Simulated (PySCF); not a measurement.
```xyz
8
charge 0, multiplicity 1
Si   -0.7658    1.2453   -0.0875
C     0.4888   -0.8753   -0.2668
H     0.0729    0.4732   -1.0215
H    -1.8627    0.5045    0.5100
Cl    0.2010    2.1325    1.4618
H     1.3607   -1.0031   -0.8942
H    -0.2653   -1.6174   -0.4761
H     0.7704   -0.8597    0.7744
```

Geometry: start.

Work out the structure from the coordinates.

The species is CH₅ClSi. Judged by distances it falls into 2 fragments: ClH2Si, CH3. Coordination: 1 Si trigonal pyramidal; 1 C trigonal pyramidal.

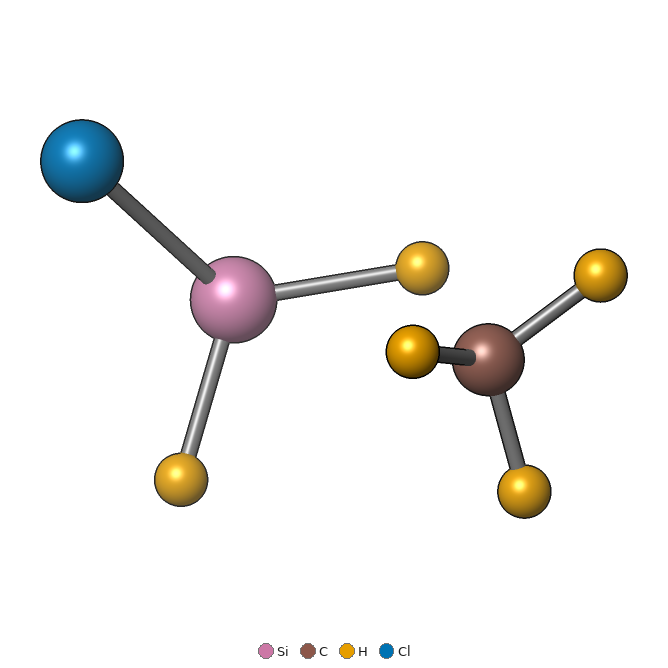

Simulated data, not a measurement (program: PySCF).

Time and hardware: the PBE0-D4/def2-SVP run behind this (8 atoms in its input) took 46 s (wall time) on 4 threads of Arm Neoverse V1. The host was shared, so the time is rough.
